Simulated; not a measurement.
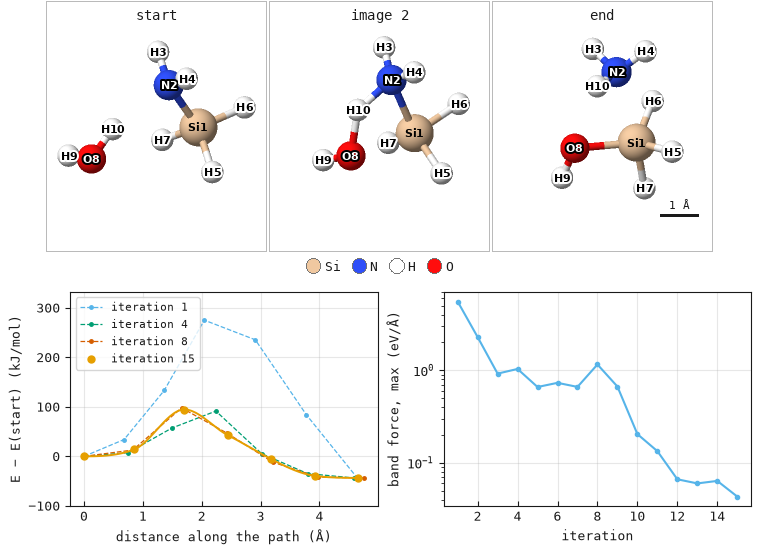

NEB run on SiNH7O. Images are numbered from 0 (start) to 6 (end). The plot follows the band through its iterations. Style: ball-and-stick. Shown at a tilt.

Method: RKS B3LYP-D4/6-31G*. Run with 5 movable images; climbing image; force threshold 0.05 eV/Å; iteration limit 60; starting path through a guess of the saddle point.

> Judge this run.

The result is final at these settings. The band converged in 15 iterations. The largest component of the band force went from 5.5 to 0.043 eV/Å. The climbing image converged on the top of the path. Its vibrational analysis gives one imaginary mode (1087i cm⁻¹), as a transition state must have. The first iteration put the highest image at 275.1 kJ/mol. The highest point, image 2, lies 94.6 kJ/mol above the start and 138.2 kJ/mol above the end; the end is at −43.6 kJ/mol relative to the start.

Cost: 3.4 min on 1 thread of AMD EPYC 7R43 64-Core Processor (Zen 3), with other jobs on the host, peak memory 0.14 GiB.
